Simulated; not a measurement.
# NbP3: a trial structure relaxed, part 2 of 3

Aim: relax NbP3 from this start, AlF3 type (R-3c, No. 167), and see where it ends.

DFT PBE, scalar-relativistic, plane waves, PAW.

## 3. Rough relaxation on the coarse mesh

input.yaml reads:

```yaml
crystal:
  lattice:
    - [2.9371335903, 1.6957548689, 4.9428546276]
    - [-2.9371335903, 1.6957548689, 4.9428546276]
    - [0.0, -3.3915097379, 4.9428546276]
  atoms:
    - { symbol: Nb, position: [0.5, 0.5, 0.5] }
    - { symbol: Nb, position: [0.0, 0.0, 0.0] }
    - { symbol: P, position: [0.1775, 0.3225, 0.75] }
    - { symbol: P, position: [0.75, 0.1775, 0.3225] }
    - { symbol: P, position: [0.3225, 0.75, 0.1775] }
    - { symbol: P, position: [0.8225, 0.6775, 0.25] }
    - { symbol: P, position: [0.25, 0.8225, 0.6775] }
    - { symbol: P, position: [0.6775, 0.25, 0.8225] }
basis:
  ecutwfc: 420
kpoints:
  mp_grid: { grid: [6, 6, 6] }
hamiltonian:
  xc: pbe
scf:
  occupations: { method: gaussian, width: 0.1 }
  lower_state_search: "off"
output:
  forces: true
  stress: true
  eigenvalues: true
relax:
  adjacent_minimum: "off"
  f_tol: 0.04
  max_steps: 70
  cell: { stress_tol: 0.4 }
```

Run with:

```console
> dft run input.yaml --threads 1 --pin off --max-ram 2560MiB --backend cpu --events-out ev --progress --plain --runs-dir out
```

The log of the run:

```text
Warning: RAYON_NUM_THREADS=1 ignored (pool sized by the plan → 1); use --threads N
Engine: dft, x86_64-unknown-linux-gnu
Pseudopotentials: kind: paw
Pseudopotential: Nb, paw, valence charge 13, recommended cutoff 420 eV (normal), Nb.paw
Pseudopotential: P, paw, valence charge 5, recommended cutoff 420 eV (normal), P.paw
Functional definition: PBE
  parameter kappa = 0.804
  parameter beta = 0.06672455060314922
  exchange = pbe_x(kappa = kappa, mu = beta*pi^2/3)
  correlation = pbe_c(beta = beta)
Crystal: 8 atoms, lattice volume = 147.712 Å³
Basis set: ecut = 420 eV, 2837 PW (Γ), exchange–correlation on 90×90×90 points (8 copies of the dense FFT grid, shifted against one another)
Bands: 36, of which v1, the nominal top of the filled ones, is band 28 counted from 1 (27 counted from 0)
Symmetry: 12 space group operations
Space group: R-3c (ITA 167), of the structure as read, at distance tolerance 5.3e-5 Å
k-points: 32 of 216
Non-local potential: Nb, projectors of the file, l = 0: 3, l = 1: 2, l = 2: 2, l = 3: 1
Non-local potential: P, projectors of the file, l = 0: 2, l = 1: 2, l = 2: 2
PAW form: soft (Blöchl's): semilocal exchange-correlation on the pseudo side does not see the compensation charge
PAW one-centre angular grid: Nb, 590 points (default); XC on 64 Gauss nodes
PAW one-centre angular grid: P, 110 points (default); XC on 64 Gauss nodes
Initial density: superposition of atomic densities (neutral atoms: chi_scale 0, normalization atom), corrected by the library's trained network
Initial wavefunctions: pseudopotential atomic-orbital guess
Functional: x = pbe(κ = 0.804, μ = 0.2195149727645171), c = pbe(β = 0.06672455060314922)
SCF iter   1: F=—  HF=-13626.586218 eV  |F-HF|=—  |Δ(HF+E_count)|=         —  Δρ=7.40e-3  dr2=7.35e-2  ethr=1.77e-3  ⟨swp⟩=9.2  Hψ=6342  notcnv=0
preconditioner: auto → LDOS  [metal: Δε(μ)=0.005 eV  Ē_g=7.197 eV  σ=0.100 eV  W_gap=0.03  n_scr=26 (ndim 8)  ℏωp=19.3 eV  f_vac=0.021  D(μ)=5.57/eV (n_scr^D=58)  β→1.0]
SCF iter   2: F=—  HF=-13626.579747 eV  |F-HF|=—  |Δ(HF+E_count)|=   6.47e-3  Δρ=1.76e-3  dr2=4.28e-3  ethr=1.31e-4  ⟨swp⟩=2.3  Hψ=2091  notcnv=0  defer=51
SCF iter   3: F=—  HF=-13626.579138 eV  |F-HF|=—  |Δ(HF+E_count)|=   6.09e-4  Δρ=5.42e-4  dr2=4.51e-4  ethr=7.65e-6  ⟨swp⟩=2.0  Hψ=1720  notcnv=0  defer=51
SCF iter   4: F=—  HF=-13626.579154 eV  |F-HF|=—  |Δ(HF+E_count)|=   1.53e-5  Δρ=1.04e-4  dr2=2.80e-5  ethr=8.06e-7  ⟨swp⟩=2.0  Hψ=1675  notcnv=0  defer=51
SCF iter   5: F=—  HF=-13626.579260 eV  |F-HF|=—  |Δ(HF+E_count)|=   1.06e-4  Δρ=3.77e-5  dr2=2.33e-6  ethr=5.01e-8  ⟨swp⟩=2.0  Hψ=1724  notcnv=0  defer=51
SCF iter   6: F=-13626.579260 eV  HF=-13626.579260 eV  |F-HF|=2.26e-8  |Δ(HF+E_count)|=   6.39e-7  Δρ=5.93e-6  dr2=5.17e-8  ethr=1.79e-10  ⟨swp⟩=10.7  Hψ=6846  notcnv=0
SCF 1 converged in 6 iterations: F = -13626.579260 eV  dr2 = 5.17e-8
relax step   1: F+E_penalty+E_count = -13626.57926031 eV  Δ(F+E_penalty+E_count) = +0.000e0 eV  max|allowed force component| = 1.730e0 eV/Å  Δτ_max = 0.0000 Å  P = +52.691 GPa  Ω = 147.712 Å³  (6 SCF iters, dr2 threshold 1.00e-7 eV, accepted)
Crystal: 8 atoms, lattice volume = 169.951 Å³
Basis set: ecut = 420 eV, 3341 PW (Γ), exchange–correlation on 90×90×90 points (8 copies of the dense FFT grid, shifted against one another)
Initial density: handed on by an earlier stage of this run
Initial wavefunctions: those handed on with the density
SCF iter   1: F=—  HF=-13632.363195 eV  |F-HF|=—  |Δ(HF+E_count)|=         —  Δρ=1.96e-2  dr2=1.86e0  ethr=3.10e-3  ⟨swp⟩=10.0  Hψ=5717  notcnv=0
preconditioner: auto → LDOS  [metal: Δε(μ)=0.046 eV  Ē_g=6.606 eV  σ=0.100 eV  W_gap=0.25  n_scr=26 (ndim 8)  ℏωp=18.0 eV  f_vac=0.059  D(μ)=5.89/eV (n_scr^D=58)  β→1.0]
SCF iter   2: F=—  HF=-13632.016995 eV  |F-HF|=—  |Δ(HF+E_count)|=   3.46e-1  Δρ=8.76e-3  dr2=1.76e-1  ethr=3.10e-3  ⟨swp⟩=2.8  Hψ=2095  notcnv=0  defer=61
SCF iter   3: F=—  HF=-13631.995793 eV  |F-HF|=—  |Δ(HF+E_count)|=   2.12e-2  Δρ=1.32e-3  dr2=6.30e-3  ethr=3.14e-4  ⟨swp⟩=2.1  Hψ=1832  notcnv=0  defer=61
SCF iter   4: F=—  HF=-13631.995771 eV  |F-HF|=—  |Δ(HF+E_count)|=   2.14e-5  Δρ=5.40e-4  dr2=6.24e-4  ethr=1.12e-5  ⟨swp⟩=2.2  Hψ=1711  notcnv=0  defer=61
SCF iter   5: F=—  HF=-13631.995905 eV  |F-HF|=—  |Δ(HF+E_count)|=   1.34e-4  Δρ=1.26e-4  dr2=3.61e-5  ethr=1.11e-6  ⟨swp⟩=2.0  Hψ=1788  notcnv=0  defer=61
SCF iter   6: F=—  HF=-13631.995913 eV  |F-HF|=—  |Δ(HF+E_count)|=   7.98e-6  Δρ=3.39e-5  dr2=1.57e-6  ethr=6.45e-8  ⟨swp⟩=2.0  Hψ=1731  notcnv=0  defer=61
SCF iter   7: F=-13631.995913 eV  HF=-13631.995913 eV  |F-HF|=5.21e-9  |Δ(HF+E_count)|=   2.67e-8  Δρ=4.46e-6  dr2=2.30e-8  ethr=1.43e-9  ⟨swp⟩=12.8  Hψ=5774  notcnv=0
SCF 2 converged in 7 iterations: F = -13631.995913 eV  dr2 = 2.30e-8
relax step   2: F+E_penalty+E_count = -13631.99591282 eV  Δ(F+E_penalty+E_count) = -5.417e0 eV  max|allowed force component| = 7.697e-1 eV/Å  Δτ_max = 0.0344 Å  P = +24.119 GPa  Ω = 169.951 Å³  energy of the carried Pulay correction = -4.214e-3 eV  (7 SCF iters, dr2 threshold 8.00e-7 eV, accepted)
Crystal: 8 atoms, lattice volume = 193.472 Å³
Basis set: ecut = 420 eV, 3787 PW (Γ), exchange–correlation on 90×90×90 points (8 copies of the dense FFT grid, shifted against one another)
iter 1 solved again at ethr=2.67e-3 eV; its pass at ethr=3.10e-3 eV (dr2=1.50e0 eV) is discarded
SCF iter   1: F=—  HF=-13634.457869 eV  |F-HF|=—  |Δ(HF+E_count)|=         —  Δρ=1.63e-2  dr2=1.51e0  ethr=2.67e-3  ⟨swp⟩=1.1  Hψ=6583  notcnv=0
preconditioner: auto → LDOS  [metal: Δε(μ)=0.027 eV  Ē_g=6.134 eV  σ=0.100 eV  W_gap=0.15  n_scr=26 (ndim 8)  ℏωp=16.9 eV  f_vac=0.069  D(μ)=6.93/eV (n_scr^D=58)  β→1.0]
SCF iter   2: F=—  HF=-13634.204264 eV  |F-HF|=—  |Δ(HF+E_count)|=   2.54e-1  Δρ=6.76e-3  dr2=1.33e-1  ethr=2.67e-3  ⟨swp⟩=2.8  Hψ=1960  notcnv=0
SCF iter   3: F=—  HF=-13634.190313 eV  |F-HF|=—  |Δ(HF+E_count)|=   1.40e-2  Δρ=1.09e-3  dr2=4.22e-3  ethr=2.37e-4  ⟨swp⟩=2.1  Hψ=2040  notcnv=0  defer=42
SCF iter   4: F=—  HF=-13634.190235 eV  |F-HF|=—  |Δ(HF+E_count)|=   7.82e-5  Δρ=4.41e-4  dr2=4.98e-4  ethr=7.54e-6  ⟨swp⟩=2.3  Hψ=1802  notcnv=0  defer=42
SCF iter   5: F=—  HF=-13634.190364 eV  |F-HF|=—  |Δ(HF+E_count)|=   1.29e-4  Δρ=9.18e-5  dr2=1.83e-5  ethr=8.89e-7  ⟨swp⟩=2.0  Hψ=1735  notcnv=0  defer=42
SCF iter   6: F=—  HF=-13634.190367 eV  |F-HF|=—  |Δ(HF+E_count)|=   3.69e-6  Δρ=2.81e-5  dr2=1.42e-6  ethr=3.26e-8  ⟨swp⟩=3.1  Hψ=2614  notcnv=0  defer=42
SCF iter   7: F=-13634.190367 eV  HF=-13634.190367 eV  |F-HF|=7.16e-9  |Δ(HF+E_count)|=   1.37e-7  Δρ=4.31e-6  dr2=3.87e-8  ethr=1.43e-9  ⟨swp⟩=10.7  Hψ=5554  notcnv=0
SCF 3 converged in 7 iterations: F = -13634.190367 eV  dr2 = 3.87e-8
relax step   3: F+E_penalty+E_count = -13634.19036739 eV  Δ(F+E_penalty+E_count) = -2.194e0 eV  max|allowed force component| = 7.421e-2 eV/Å  Δτ_max = 0.0047 Å  P = +7.154 GPa  Ω = 193.472 Å³  energy of the carried Pulay correction = -8.079e-3 eV  (7 SCF iters, dr2 threshold 8.00e-7 eV, accepted)
[... from here on, the SCF cycles and remarks between the steps are left out ...]
relax step   4: F+E_penalty+E_count = -13634.75986020 eV  Δ(F+E_penalty+E_count) = -5.695e-1 eV  max|allowed force component| = 1.165e-1 eV/Å  Δτ_max = 0.1851 Å  P = +1.005 GPa  Ω = 214.167 Å³  energy of the carried Pulay correction = -1.107e-2 eV  (7 SCF iters, dr2 threshold 8.00e-7 eV, accepted)
relax step   5: F+E_penalty+E_count = -13634.89527953 eV  Δ(F+E_penalty+E_count) = -1.354e-1 eV  max|allowed force component| = 6.201e-2 eV/Å  Δτ_max = 0.1951 Å  P = -1.887 GPa  Ω = 226.048 Å³  energy of the carried Pulay correction = -1.264e-2 eV  (6 SCF iters, dr2 threshold 8.00e-7 eV, accepted)
relax step   6: F+E_penalty+E_count = -13634.97760798 eV  Δ(F+E_penalty+E_count) = -8.233e-2 eV  max|allowed force component| = 4.623e-2 eV/Å  Δτ_max = 0.0213 Å  P = -1.636 GPa  Ω = 224.207 Å³  energy of the carried Pulay correction = -1.241e-2 eV  (5 SCF iters, dr2 threshold 8.00e-7 eV, accepted)
relax step   7: F+E_penalty+E_count = -13635.18623039 eV  Δ(F+E_penalty+E_count) = -2.086e-1 eV  max|allowed force component| = 2.655e-2 eV/Å  Δτ_max = 0.0141 Å  P = +0.121 GPa  Ω = 215.623 Å³  energy of the carried Pulay correction = -1.127e-2 eV  (6 SCF iters, dr2 threshold 8.00e-7 eV, accepted)
relax step   8: F+E_penalty+E_count = -13635.35367228 eV  Δ(F+E_penalty+E_count) = -1.674e-1 eV  max|allowed force component| = 6.025e-3 eV/Å  Δτ_max = 0.0339 Å  P = -0.129 GPa  Ω = 211.954 Å³  energy of the carried Pulay correction = -1.077e-2 eV  (6 SCF iters, dr2 threshold 8.00e-7 eV, accepted)
relax step   9: F+E_penalty+E_count = -13635.52001260 eV  Δ(F+E_penalty+E_count) = -1.663e-1 eV  max|allowed force component| = 3.325e-3 eV/Å  Δτ_max = 0.0047 Å  P = -0.175 GPa  Ω = 205.574 Å³  energy of the carried Pulay correction = -9.870e-3 eV  (5 SCF iters, dr2 threshold 8.00e-7 eV, accepted)
relax step  10: F+E_penalty+E_count = -13635.62659888 eV  Δ(F+E_penalty+E_count) = -1.066e-1 eV  max|allowed force component| = 4.044e-3 eV/Å  Δτ_max = 0.0034 Å  P = +0.041 GPa  Ω = 196.239 Å³  energy of the carried Pulay correction = -8.499e-3 eV  (5 SCF iters, dr2 threshold 8.00e-7 eV, accepted)
relax step  11: F+E_penalty+E_count = -13635.62759208 eV  Δ(F+E_penalty+E_count) = -9.932e-4 eV  max|allowed force component| = 1.071e-3 eV/Å  Δτ_max = 0.0176 Å  P = -0.518 GPa  Ω = 194.920 Å³  energy of the carried Pulay correction = -8.300e-3 eV  (6 SCF iters, accepted)
relax step  12: F+E_penalty+E_count = -13635.62965023 eV  Δ(F+E_penalty+E_count) = -2.058e-3 eV  max|allowed force component| = 4.132e-4 eV/Å  Δτ_max = 0.0018 Å  P = +0.132 GPa  Ω = 194.506 Å³  energy of the carried Pulay correction = -8.237e-3 eV  (4 SCF iters, dr2 threshold 8.00e-7 eV, accepted)
relax step  13: F+E_penalty+E_count = -13636.52948514 eV  Δ(F+E_penalty+E_count) = -8.998e-1 eV  max|allowed force component| = 4.622e-4 eV/Å  Δτ_max = 0.0000 Å  P = +3.680 GPa  Ω = 194.506 Å³  stress off target by 9.74e0 GPa  SCF on the basis re-selected at this cell (its energy is not comparable with the rows above)  (6 SCF iters)
relax step  14: F+E_penalty+E_count = -13636.85927048 eV  Δ(F+E_penalty+E_count) = -3.298e-1 eV  max|allowed force component| = 6.679e-5 eV/Å  Δτ_max = 0.0014 Å  P = +2.805 GPa  Ω = 190.307 Å³  energy of the carried Pulay correction = +2.816e-4 eV  (5 SCF iters, dr2 threshold 8.00e-7 eV, accepted)
relax step  15: F+E_penalty+E_count = -13637.06877954 eV  Δ(F+E_penalty+E_count) = -2.095e-1 eV  max|allowed force component| = 3.917e-4 eV/Å  Δτ_max = 0.0011 Å  P = +0.889 GPa  Ω = 189.124 Å³  energy of the carried Pulay correction = +2.578e-4 eV  (5 SCF iters, dr2 threshold 8.00e-7 eV, accepted)
relax step  16: F+E_penalty+E_count = -13637.12451830 eV  Δ(F+E_penalty+E_count) = -5.574e-2 eV  max|allowed force component| = 1.173e-3 eV/Å  Δτ_max = 0.0045 Å  P = +0.693 GPa  Ω = 183.017 Å³  energy of the carried Pulay correction = +5.260e-4 eV  (5 SCF iters, dr2 threshold 8.00e-7 eV, accepted)
relax step  17: F+E_penalty+E_count = -13637.13126598 eV  Δ(F+E_penalty+E_count) = -6.748e-3 eV  max|allowed force component| = 4.725e-4 eV/Å  Δτ_max = 0.0048 Å  P = -0.118 GPa  Ω = 186.062 Å³  energy of the carried Pulay correction = +3.653e-4 eV  (5 SCF iters, dr2 threshold 8.00e-7 eV, accepted)
Basis set: ecut = 420 eV, 3619 PW (Γ), exchange–correlation on 120×120×120 points (8 copies of the dense FFT grid, shifted against one another)
iter 1 solved again at ethr=5.24e-7 eV; its pass at ethr=3.10e-3 eV (dr2=2.93e-4 eV) is discarded
SCF iter   1: F=—  HF=-13637.135653 eV  |F-HF|=—  |Δ(HF+E_count)|=         —  Δρ=1.64e-4  dr2=5.26e-6  ethr=5.24e-7  ⟨swp⟩=4.0  Hψ=8784  notcnv=0
preconditioner: auto → LDOS  [metal: Δε(μ)=0.003 eV  Ē_g=6.655 eV  σ=0.100 eV  W_gap=0.02  n_scr=28 (ndim 8)  ℏωp=17.2 eV  f_vac=0.047  D(μ)=6.97/eV (n_scr^D=60)  β→1.0]
SCF iter   2: F=—  HF=-13637.135689 eV  |F-HF|=—  |Δ(HF+E_count)|=   3.59e-5  Δρ=1.11e-5  dr2=8.69e-8  ethr=9.40e-9  ⟨swp⟩=2.6  Hψ=2220  notcnv=0
SCF iter   3: F=—  HF=-13637.135689 eV  |F-HF|=—  |Δ(HF+E_count)|=   6.52e-8  Δρ=3.57e-6  dr2=1.43e-8  ethr=9.14e-12  ⟨swp⟩=9.8  Hψ=6043  notcnv=0
SCF iter   4: F=-13637.135689 eV  HF=-13637.135689 eV  |F-HF|=7.97e-10  |Δ(HF+E_count)|=   4.35e-9  Δρ=1.25e-6  dr2=1.48e-9  ethr=9.14e-12  ⟨swp⟩=5.0  Hψ=3850  notcnv=0
SCF 18 converged in 4 iterations: F = -13637.135689 eV  dr2 = 1.48e-9
relax step  18: F+E_penalty+E_count = -13637.13568899 eV  Δ(F+E_penalty+E_count) = -4.423e-3 eV  max|allowed force component| = 4.775e-4 eV/Å  Δτ_max = 0.0000 Å  P = -0.073 GPa  Ω = 186.062 Å³  stress off target by 8.45e-2 GPa  SCF on the basis re-selected at this cell (its energy is not comparable with the rows above)  (4 SCF iters)
basis re-selected at this cell: Δ(F+E_penalty+E_count) = -4.423e-3 eV, ΔP = +0.046 GPa vs the last step (what re-selecting the basis moved, of the pressure what is left beyond the Pulay correction that the steps carried, after the strain that the cell walked since its last selection, with what the two solves' SCF thresholds leave and, on support functions, any second-order correction that the steps lacked; it is no measure of the basis error at this ecutwfc). The dense FFT grid was sized anew with the basis: this SCF ran on 60×60×60 points, the steps before it on 54×54×54, so part of this shift can come from that change (see relax.cell in the input reference). This SCF's stress stands 8.45e-2 GPa from its target on what of the cell is left free (relax.cell.stress_tol is 4.00e-1 GPa) and its largest allowed force component is 4.77e-4 eV/Å (relax.f_tol is 4.00e-2 eV/Å): within both
SCF converged after 4 iterations
Free energy (F): -13637.135689 eV
Harris-Foulkes:  -13637.135689 eV  (|F-HF|=7.97e-10)
Internal energy: -13637.100824 eV  (E = F + TS)
E sigma→0 (E₀):  -13637.118257 eV
Entropy (-TS):   -0.034865 eV (-4.358 meV/atom)
Fermi energy:    6.713252 eV
--- Per-component energies (eV) ---
  E_band       = -414.428200
  E_kinetic    = 1203.924861
  E_local      = -3375.032634  (includes V_loc(G=0)·N_el)
  E_nonlocal   = 440.534463
  E_hartree    = 1180.083453
  E_xc         = -715.610605
  E_vxc        = -784.625764  (∫ρ·V_xc dr)
  E_paw        = -9562.164411  (= ΣΔE_a)
  E_vpaw       = -259.396734  (= ΣTr[D̂ρ^β])
  E_aug_tail   = 0.000032  (compensation charges beyond the density's cutoff)
  E_ewald      = -2808.835984
  E_smearing   = -0.034865  (= −TS)
  E_closure    = -0.000000  (closes the sum)
  Σ components = -13637.135689   (vs F -13637.135689, Δ=0.00e0)
--- Forces (eV/Å), atoms counted from 1 ---
  atom   1  Nb     0.00000000     0.00000000     0.00000000
  atom   2  Nb     0.00000000    -0.00000000    -0.00000000
  atom   3  P      0.00047745     0.00000000    -0.00000000
  atom   4  P     -0.00023873     0.00041349     0.00000000
  atom   5  P     -0.00023873    -0.00041349    -0.00000000
  atom   6  P     -0.00047745    -0.00000000     0.00000000
  atom   7  P      0.00023873    -0.00041349    -0.00000000
  atom   8  P      0.00023873     0.00041349     0.00000000
  max |Σ_I F_I| component: 1.90e-19 eV/Å
--- Stress (GPa, compression-positive) ---
       -0.084472      -0.000000       0.000000
       -0.000000      -0.084472      -0.000000
        0.000000      -0.000000      -0.048647
  P = ⅓ Tr σ = -0.0725 GPa (-0.725 kbar)
--- Band table (eV; the first three rows and the last of 32) ---
  k-point 0: bands = ["-48.3497", "-48.3491", "-24.6662", "-24.6465", "-24.4266", "-24.4266", "-24.4219", "-24.4219", "-6.3381", "-5.4496", "-1.8716", "-1.8716", "-1.1125", "-1.1125", "-0.6502", "0.7651", "2.0221", "2.2475", "2.2475", "3.4534", "3.4534", "3.8427", "3.8427", "4.7512", "5.4145", "6.5618", "6.5618", "6.6432", "6.6432", "8.7846", "8.9565", "8.9565", "9.0780", "9.0780", "10.1913", "10.8299"]
  k-point 1: bands = ["-48.3496", "-48.3491", "-24.6648", "-24.6477", "-24.4266", "-24.4264", "-24.4225", "-24.4223", "-6.1807", "-5.3371", "-2.3895", "-2.3369", "-1.8976", "-1.2856", "0.5266", "1.2637", "2.2127", "2.4529", "2.6623", "3.3725", "3.7392", "3.8372", "3.9526", "4.7007", "5.6187", "6.0369", "6.2692", "6.6270", "6.7619", "8.6750", "8.9346", "9.0394", "9.2478", "9.3375", "10.2979", "10.4536"]
  k-point 2: bands = ["-48.3495", "-48.3492", "-24.6610", "-24.6512", "-24.4262", "-24.4256", "-24.4239", "-24.4233", "-5.7268", "-5.0514", "-3.5358", "-3.2709", "-1.9178", "-1.6025", "1.3313", "1.7271", "2.7190", "3.2840", "3.5176", "3.5913", "3.9973", "4.3149", "4.3452", "4.4831", "5.3515", "5.9159", "6.0069", "6.3100", "7.0171", "8.1335", "8.4255", "8.5254", "8.8866", "8.9658", "9.3356", "9.5116"]
  k-point 31: bands = ["-48.3494", "-48.3494", "-24.6563", "-24.6563", "-24.4243", "-24.4243", "-24.4243", "-24.4243", "-5.9435", "-5.9435", "-1.5407", "-1.5407", "-1.5407", "-1.5407", "0.0630", "0.0630", "2.8055", "2.8055", "2.8055", "2.8055", "3.0877", "3.0877", "4.8943", "4.8943", "4.8943", "4.8943", "6.9484", "6.9484", "7.8472", "7.8472", "7.8472", "7.8472", "10.5088", "10.5088", "10.5088", "10.5088"]
--- Relaxed structure (16 steps of the walk, 16 accepted, 2 SCFs on fresh bases) ---
  F+E_penalty+E_count = -13637.13568899 eV   max|allowed force component| = 4.775e-4 eV/Å   (the final SCF, on the basis selected at the relaxed cell)
  cell:  # Å, volume = 186.0616 Å³
    - [2.6350399370719586, 1.5213410169678268, 7.735558213611266]
    - [-2.6350399370719586, 1.5213410169678268, 7.735558213611266]
    - [8.30186664122347e-34, -3.0426820340139034, 7.7355582135958745]
  atoms:
    - { symbol: Nb, position: [0.5, 0.5, 0.49999999999999994] }
    - { symbol: Nb, position: [5.221936602148686e-19, -1.2681166457353772e-18, 7.459229855150071e-19] }
    - { symbol: P, position: [0.24979576983257942, 0.25020423016742077, 0.75] }
    - { symbol: P, position: [0.7499999999999999, 0.24979576983257934, 0.2502042301674206] }
    - { symbol: P, position: [0.2502042301674205, 0.7499999999999999, 0.2497957698325792] }
    - { symbol: P, position: [0.7502042301674205, 0.7497957698325792, 0.24999999999999994] }
    - { symbol: P, position: [0.25000000000000033, 0.7502042301674209, 0.7497957698325795] }
    - { symbol: P, position: [0.7497957698325792, 0.24999999999999983, 0.7502042301674203] }
```

Wall time 1.8 min (1 thread of Intel Xeon 6975P-C (Granite Rapids), shared host); peak memory 0.66 GiB.

Relaxation path:

```csv
step,E - E(step 1) (eV/cell),largest force component (eV/Å),pressure (GPa),volume (Å³)
1,0.0000,1.7304,52.69,147.71
2,-5.4167,0.7697,24.12,169.95
3,-7.6111,0.0742,7.15,193.47
4,-8.1806,0.1165,1.00,214.17
5,-8.3160,0.0620,-1.89,226.05
6,-8.3983,0.0462,-1.64,224.21
7,-8.6070,0.0265,0.12,215.62
8,-8.7744,0.0060,-0.13,211.95
9,-8.9408,0.0033,-0.18,205.57
10,-9.0473,0.0040,0.04,196.24
11,-9.0483,0.0011,-0.52,194.92
12,-9.0504,0.0004,0.13,194.51
13,-9.9502,0.0005,3.68,194.51
14,-10.2800,0.0001,2.81,190.31
15,-10.4895,0.0004,0.89,189.12
16,-10.5453,0.0012,0.69,183.02
17,-10.5520,0.0005,-0.12,186.06
18,-10.5564,0.0005,-0.07,186.06
```

Step 1 is the start. Steps 13, 18 each repeat the geometry before them on a plane-wave basis chosen anew, so the energy can jump there without any move.

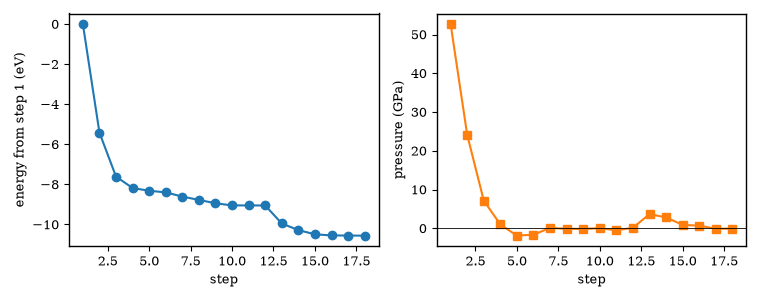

Energy and pressure along the relaxation.

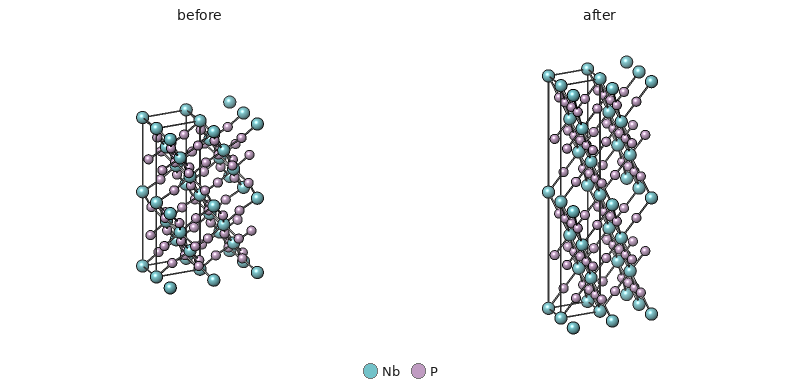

Before and after, at one scale.

Lengths and angles in the start's conventional setting:

|  | before | after | change |
| --- | --- | --- | --- |
| a (Å) | 5.874 | 5.270 | -10.3 % |
| b (Å) | 5.874 | 5.270 | -10.3 % |
| c (Å) | 14.829 | 23.207 | +56.5 % |
| volume (Å³/atom) | 18.46 | 23.26 | +26.0 % |
| shortest distance (Å) | 2.141 | 2.461 | +14.9 % |
| space group (0.01 Å) | R-3c | R-3m | changed |

The run keeps the 12 symmetry operations of the start, so it could not have lowered the symmetry.

(Continued in part 3 of 3.)
